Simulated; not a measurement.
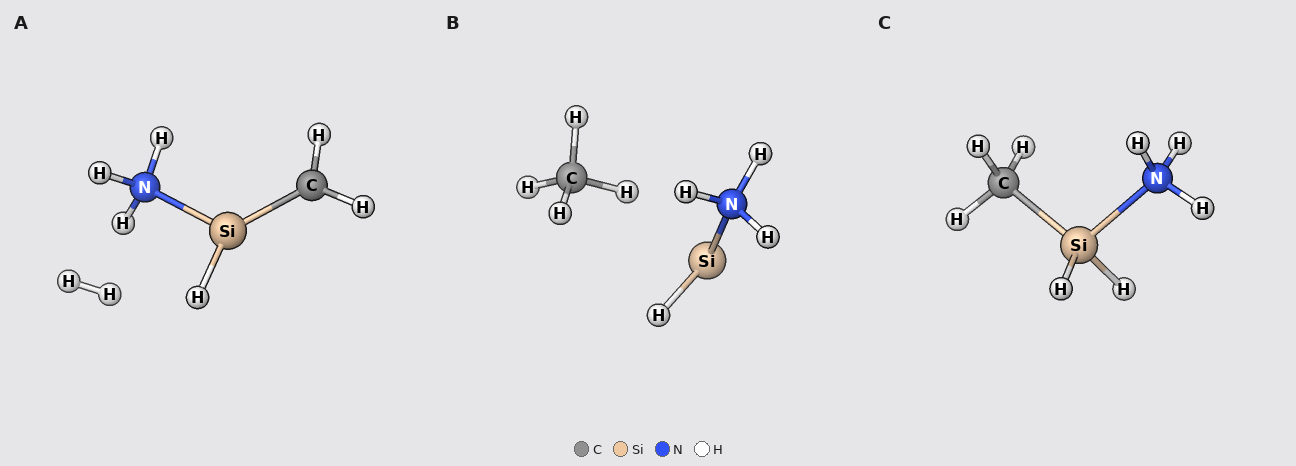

3 stationary structures of one formula. Charge +1, singlet. Geometries: PBE-D4/def2-SVP. Electronic energies: PBE-D4/def2-SVP, without zero-point energy. No frequency run is at hand to confirm each as a minimum. Each is one conformer, not always the lowest.

Rank them by energy, lowest first.

Answer. C is lowest; B lies 46.2 kcal/mol above it, A lies 66.7 kcal/mol above it.

Time and hardware: 3 timed runs behind this (inputs of 11 atoms) needed 14 to 38 s of wall time each, on 2 threads of Arm Neoverse V2. The hosts were shared, so the times are rough. The program was a development build.
